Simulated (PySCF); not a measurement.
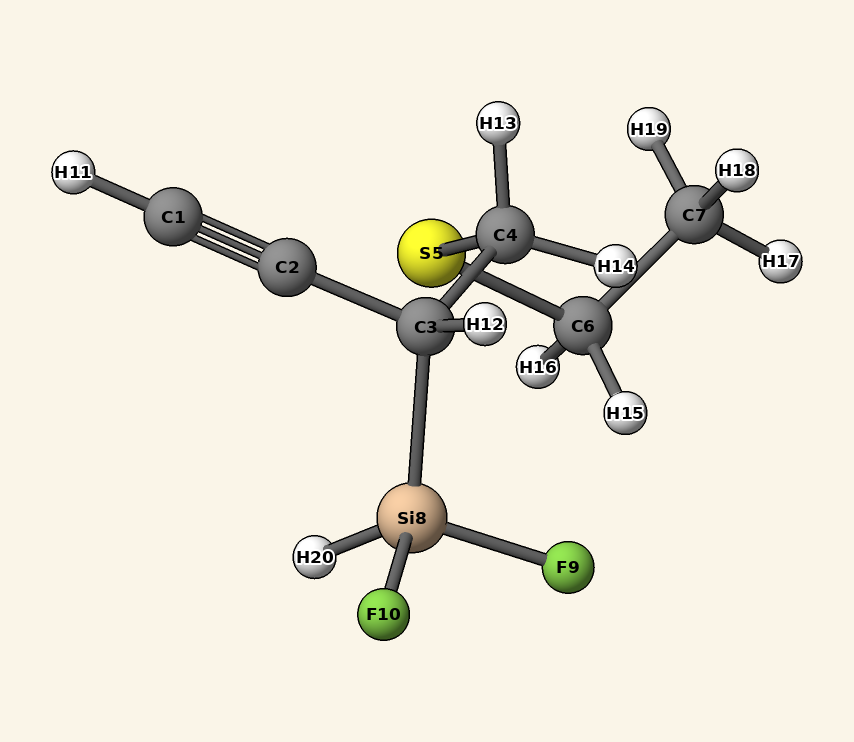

The questions are on isotropic NMR shieldings of the F atoms. The computed structure is the end point of a GFN2-xTB optimisation. No frequency run is at hand to confirm it as a minimum. Level of theory: GIAO PBE0/pcSseg-1 NMR shielding, non-relativistic, gas phase (PySCF 2.14.0).

Give the isotropic NMR shieldings of the F atoms atom by atom.

```json
{"atom": "F9", "σ (ppm)": "334.9"}
{"atom": "F10", "σ (ppm)": "329.8"}
```

The geometry is semi-empirical. Around Si such bond lengths and angles can be off by a tenth of an ångström or more and by several degrees, and values that hang on the shape move with them.

Time and hardware: the PBE0/pcSseg-1 NMR shielding run behind this needed 1.9 min of wall time on one thread of Arm Neoverse N1. Shared host.
